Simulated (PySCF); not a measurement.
**One shape, several levels: GeF2 (SMILES [F][Ge][F])**

We compute a comparison of 6 runs (HF/3-21G, HF/6-31G, HF/def2-SVP, BP86/pcseg-1, PBE0/def2-SVP, r2SCAN/6-31G**) of GeF2. 

The calculation is run with PySCF 2.14.0.

### 1 The system as given

GeF2 has 3 atoms, charge 0, and is taken as a singlet. As SMILES, `[F][Ge][F]`. The shape is that of a PBE0-D4/def2-TZVP optimisation.

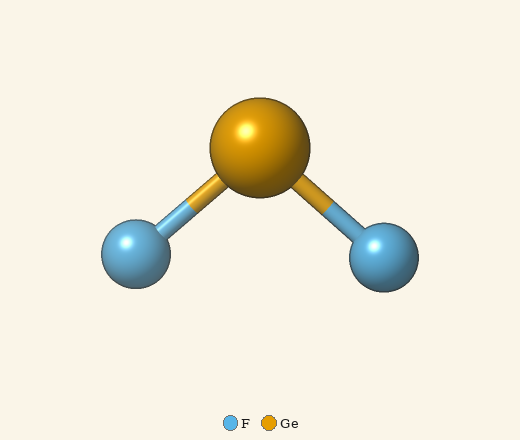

The structure, seen from a chosen angle (fluorine blue, germanium amber).

### 2 Energy and forces at HF/3-21G (run 1)

The input, geometry.xyz:

```xyz
3
F2Ge
F     -0.675900    -1.101800    -0.497500
Ge     0.637500    -0.295200     0.320200
F      0.027600     1.332100     0.164100
```

The input, calc.py:

```python
from pyscf import gto, scf

mol = gto.Mole()
mol.atom = 'geometry.xyz'
mol.verbose = 3
mol.basis = '3-21g'
mol.max_memory = 1860
mol.build()

calc0 = scf.RHF(mol)
calc0.conv_tol = 1e-10
calc0.kernel()
if not calc0.converged:
    calc0 = calc0.newton().run(calc0.mo_coeff, calc0.mo_occ)

energy = calc0.e_tot
print('Final energy', energy)
grad = calc0.nuc_grad_method().kernel()
calc0.analyze()
```

Started as:

```console
$ OMP_NUM_THREADS=1 python calc.py
```

Standard output:

```text
converged SCF energy = -2263.23818059387
Final energy -2263.2381805938667
--------------- RHF gradients ---------------
         x                y                z
0 F    -0.0252742703    -0.0196497985    -0.0161964390
1 Ge     0.0348963594    -0.0149130118     0.0176661463
2 F    -0.0096220892     0.0345628102    -0.0014697073
----------------------------------------------
**** MO energy ****
MO #1   energy= -402.762402284041  occ= 2
MO #2   energy= -51.9840467163581  occ= 2
MO #3   energy= -45.9957574017093  occ= 2
MO #4   energy= -45.9946475942591  occ= 2
MO #5   energy= -45.9942220351059  occ= 2
MO #6   energy= -26.1023830836183  occ= 2
MO #7   energy= -26.1018657235491  occ= 2
MO #8   energy= -7.20688798440792  occ= 2
MO #9   energy= -5.16173345187288  occ= 2
MO #10  energy= -5.15673364916918  occ= 2
MO #11  energy= -5.15395845316188  occ= 2
MO #12  energy= -1.62761444478274  occ= 2
MO #13  energy= -1.62142933310205  occ= 2
MO #14  energy= -1.60953628528336  occ= 2
MO #15  energy= -1.60596405939451  occ= 2
MO #16  energy= -1.60041026834941  occ= 2
MO #17  energy= -1.51745179521153  occ= 2
MO #18  energy= -1.48375907058403  occ= 2
MO #19  energy= -0.717498568811958 occ= 2
MO #20  energy= -0.617826339127194 occ= 2
MO #21  energy= -0.607875218014388 occ= 2
MO #22  energy= -0.60310083365323  occ= 2
MO #23  energy= -0.574944098433493 occ= 2
MO #24  energy= -0.569236821576153 occ= 2
MO #25  energy= -0.409769404889144 occ= 2
MO #26  energy= 0.0267611825063909 occ= 0
MO #27  energy= 0.14202947356627   occ= 0
MO #28  energy= 0.198556637965623  occ= 0
MO #29  energy= 0.372248361727     occ= 0
MO #30  energy= 0.416912729165023  occ= 0
MO #31  energy= 0.521004328676054  occ= 0
MO #32  energy= 0.526282100334402  occ= 0
MO #33  energy= 2.23798302305545   occ= 0
MO #34  energy= 2.24136025442852   occ= 0
MO #35  energy= 2.30303778400733   occ= 0
MO #36  energy= 2.32171134536774   occ= 0
MO #37  energy= 2.41943933079778   occ= 0
MO #38  energy= 2.48828921003031   occ= 0
MO #39  energy= 3.53201806093854   occ= 0
MO #40  energy= 3.79297995253066   occ= 0
 ** Mulliken atomic charges  **
charge of    0F =     -0.49193
charge of    1Ge =      0.98386
charge of    2F =     -0.49194
Dipole moment(X, Y, Z, Debye):  2.21616, -0.94583,  1.12206
```

Run time: 1.4 s. Hardware: 1 thread of Intel Xeon Platinum 8259CL at 2.50GHz (Skylake/Cascade Lake), shared host; peak memory 0.12 GiB.

### 3 Energy and gradient at HF/6-31G (run 2)

The input, calc.py:

```python
from pyscf import gto

molecule = gto.M(
    atom='''
F     -1.277266    -2.082100    -0.940139
Ge     1.204700    -0.557847     0.605090
F      0.052156     2.517304     0.310104
''',
    max_memory=1860,
    unit='bohr',
    basis='6-31g',
    verbose=4,
)

calc0 = molecule.RHF()
calc0.conv_tol = 1e-10
calc0.kernel()
if not calc0.converged:
    calc0 = calc0.newton().run(calc0.mo_coeff, calc0.mo_occ)

e_tot = calc0.e_tot
print('E(%s) = %.9f' % ('HF', e_tot))
grad = calc0.nuc_grad_method().kernel()
calc0.analyze()
```

Started as:

```console
$ OMP_NUM_THREADS=1 python calc.py
```

Standard output:

```text
PySCF version 2.14.0

[INPUT] num. atoms = 3
[INPUT] num. electrons = 50
[INPUT] charge = 0
[INPUT] spin (= nelec alpha-beta = 2S) = 0
[INPUT] symmetry False subgroup None
[INPUT] Mole.unit = bohr
[INPUT] Symbol           X                Y                Z      unit          X                Y                Z       unit  Magmom
[INPUT]  1 F     -0.675900059483  -1.101799870857  -0.497500133897 AA   -1.277266000000  -2.082100000000  -0.940139000000 Bohr   0.0
[INPUT]  2 Ge     0.637499785995  -0.295199919580   0.320199838556 AA    1.204700000000  -0.557847000000   0.605090000000 Bohr   0.0
[INPUT]  3 F      0.027599766613   1.332099909758   0.164099969815 AA    0.052156000000   2.517304000000   0.310104000000 Bohr   0.0

[... 59 lines left out ...]
Nuclear Repulsion Energy =             191.062734910281364
[... 8 lines left out ...]
MO #3   energy= -46.3243968840646  occ= 2
[... 6 lines left out ...]
MO #10  energy= -5.24514506161712  occ= 2
[... 6 lines left out ...]
MO #17  energy= -1.55514031175518  occ= 2
[... 6 lines left out ...]
MO #24  energy= -0.59877964282384  occ= 2
[... 6 lines left out ...]
MO #31  energy= 0.384599307786312  occ= 0
[... 6 lines left out ...]
MO #38  energy= 1.70552163752683   occ= 0
[... 6 lines left out ...]
MO #45  energy= 3.56258227291369   occ= 0
[... 51 lines left out ...]
Dipole moment(X, Y, Z, Debye):  2.79873, -1.19444,  1.41703
```

Wall time 4.2 s (1 thread of Intel Xeon Platinum 8259CL at 2.50GHz (Skylake/Cascade Lake), shared host); peak memory 0.13 GiB.

Runs 3 to 5 aren't shown in full; the table further down has their settings and results.

### 4 Energy and gradient at r2SCAN/6-31G(d,p) (spherical functions) (run 6)

geometry.xyz is that of step 2.

The input, job.py:

```python
# [F][Ge][F]
from pyscf import gto, dft

mol = gto.Mole()
mol.atom = 'geometry.xyz'
mol.spin = 0
mol.max_memory = 1860
mol.basis = '6-31g**'
mol.verbose = 3
mol.build()

mf = dft.RKS(mol)
mf.xc = 'r2scan'
mf.conv_tol = 1e-10
mf.grids.level = 5
mf.kernel()
if not mf.converged:
    mf = mf.newton().run(mf.mo_coeff, mf.mo_occ)

e_tot = mf.e_tot
print('E = %.10f Eh' % e_tot)
grad = mf.nuc_grad_method().kernel()
mf.analyze()
```

Started as:

```console
$ OMP_NUM_THREADS=1 python job.py
```

Standard output:

```text
converged SCF energy = -2276.37209619866
E = -2276.3720961987 Eh
--------------- RKS gradients ---------------
         x                y                z
0 F     0.0023593402     0.0011033277     0.0014079590
1 Ge    -0.0034820477     0.0014638224    -0.0017656279
2 F     0.0012554993    -0.0026484264     0.0004120747
----------------------------------------------
**** MO energy ****
MO #1   energy= -398.200460261729  occ= 2
MO #2   energy= -49.6690096085791  occ= 2
MO #3   energy= -44.1625721558072  occ= 2
MO #4   energy= -44.1605891839198  occ= 2
MO #5   energy= -44.1598610021962  occ= 2
MO #6   energy= -24.4788019151313  occ= 2
MO #7   energy= -24.4787837799026  occ= 2
MO #8   energy= -6.2325054323728   occ= 2
MO #9   energy= -4.38697672026715  occ= 2
MO #10  energy= -4.38181534946947  occ= 2
MO #11  energy= -4.37802659639213  occ= 2
MO #12  energy= -1.19432217070681  occ= 2
MO #13  energy= -1.18781098116207  occ= 2
MO #14  energy= -1.17601482842186  occ= 2
MO #15  energy= -1.17308131424883  occ= 2
MO #16  energy= -1.16901508814751  occ= 2
MO #17  energy= -1.10797956680414  occ= 2
MO #18  energy= -1.07793809341347  occ= 2
MO #19  energy= -0.506751954986739 occ= 2
MO #20  energy= -0.408470144628649 occ= 2
MO #21  energy= -0.379623505489627 occ= 2
MO #22  energy= -0.377139909713721 occ= 2
MO #23  energy= -0.352621255446954 occ= 2
MO #24  energy= -0.339495665068591 occ= 2
MO #25  energy= -0.284678516623383 occ= 2
MO #26  energy= -0.113673113047893 occ= 0
MO #27  energy= -0.0072723966595345 occ= 0
MO #28  energy= 0.0288649798744416 occ= 0
MO #29  energy= 0.144934409678091  occ= 0
MO #30  energy= 0.196760349570936  occ= 0
MO #31  energy= 0.245402130752286  occ= 0
MO #32  energy= 0.25298434670204   occ= 0
MO #33  energy= 0.453873545630842  occ= 0
MO #34  energy= 0.457225085082216  occ= 0
MO #35  energy= 0.498752342558291  occ= 0
MO #36  energy= 0.531029842908522  occ= 0
MO #37  energy= 0.719737485181628  occ= 0
MO #38  energy= 1.25170697925128   occ= 0
MO #39  energy= 1.25308464179358   occ= 0
MO #40  energy= 1.26421717907039   occ= 0
MO #41  energy= 1.30006282738421   occ= 0
MO #42  energy= 1.34238825942222   occ= 0
MO #43  energy= 1.35162554993341   occ= 0
MO #44  energy= 1.70437705522911   occ= 0
MO #45  energy= 1.7935833009138    occ= 0
MO #46  energy= 1.82405932614879   occ= 0
MO #47  energy= 1.83330508470962   occ= 0
MO #48  energy= 1.83664892946608   occ= 0
MO #49  energy= 1.84806822427765   occ= 0
MO #50  energy= 1.84816602514618   occ= 0
MO #51  energy= 1.93917963169452   occ= 0
MO #52  energy= 1.99427409252215   occ= 0
MO #53  energy= 2.0716093560076    occ= 0
MO #54  energy= 2.3822433406992    occ= 0
MO #55  energy= 2.43462267290546   occ= 0
MO #56  energy= 3.28811402959236   occ= 0
MO #57  energy= 3.29031455980505   occ= 0
MO #58  energy= 3.34698767065512   occ= 0
MO #59  energy= 3.40138511998491   occ= 0
MO #60  energy= 3.54996865194044   occ= 0
 ** Mulliken atomic charges  **
charge of    0F =     -0.42524
charge of    1Ge =      0.85049
charge of    2F =     -0.42525
Dipole moment(X, Y, Z, Debye):  1.66829, -0.71206,  0.84466
```

Run time: 16 s. Hardware: 1 thread of Intel Xeon Platinum 8259CL at 2.50GHz (Skylake/Cascade Lake), shared host; peak memory 0.6 GiB.

### 5 The series

| run | level | integration grid | energy (Eh) | dipole moment (D) | HOMO energy (eV) | LUMO energy (eV) | wall time |
| --- | --- | --- | --- | --- | --- | --- | --- |
| 1 | HF/3-21G | – | -2263.238181 | 2.66 | -11.15 | 0.73 | 1.4 s |
| 2 | HF/6-31G | – | -2273.938737 | 3.36 | -11.86 | 0.16 | 4.2 s |
| 3 | HF/def2-SVP | – | -2273.887401 | 2.76 | -11.73 | 0.52 | 3.6 s |
| 4 | BP86/pcseg-1 | 5 | -2276.767420 | 2.31 | -7.80 | -3.52 | 14 s |
| 5 | PBE0/def2-SVP | 5 | -2275.888465 | 2.32 | -8.79 | -2.45 | 10 s |
| 6 | r2SCAN/6-31G** (spherical functions) | 5 | -2276.372096 | 2.00 | -7.75 | -3.09 | 16 s |

### 6 Outcome

```
                       quantity           value
            run 6: total energy  -2276.37210 Eh
           run 6: dipole moment          2.00 D
             run 6: HOMO energy        -7.75 eV
             run 6: LUMO energy        -3.09 eV
           run 6: HOMO–LUMO gap         4.65 eV
run 6: largest force on an atom      0.214 eV/Å
```

The dipole moment (its size) runs from 2.00 D (r2SCAN/6-31G**) to 3.36 D (HF/6-31G). The two ends differ in method and basis. The HOMO–LUMO gap runs from 4.28 eV (BP86/pcseg-1) to 12.26 eV (HF/def2-SVP). Totals of different functionals can't be ranked against each other. All runs together took 49 s, the longest 16 s.
